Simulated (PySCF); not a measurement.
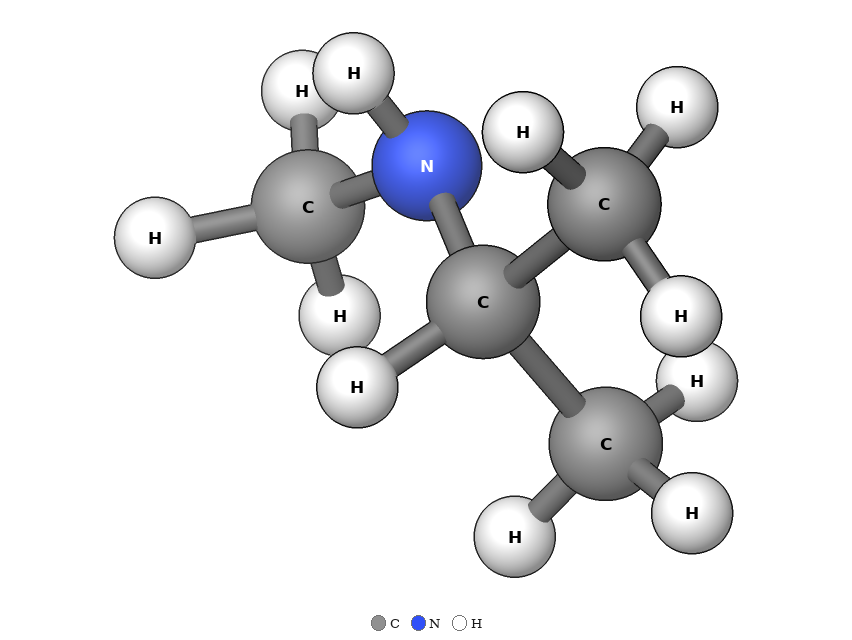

Geometry: a frame of a GFN2-xTB molecular-dynamics simulation, not a minimum. Properties computed with PBE0/def2-SVPD, gas phase (PySCF 2.14.0). Excitations: vertical, linear response.

What does the calculation give?

The species is C4H11N (`CNC(C)C`).
- dipole moment: 0.87 D
- HOMO energy (Kohn–Sham orbital): −6.35 eV
- LUMO energy (Kohn–Sham orbital): 0.80 eV
- HOMO–LUMO gap: 7.15 eV
- mean static polarisability: 61.8 bohr³
- lowest vertical singlet excitation: 5.92 eV
- its oscillator strength: 0.010
- brightest of the 5 lowest singlets: 7.02 eV
- its oscillator strength: 0.07

The TDDFT PBE0/def2-SVPD run behind this (16 atoms in its input) needed 17 s on one thread of Arm Neoverse V2, with a peak memory of 0.84 GiB. The host was shared with other jobs, which can slow a run.
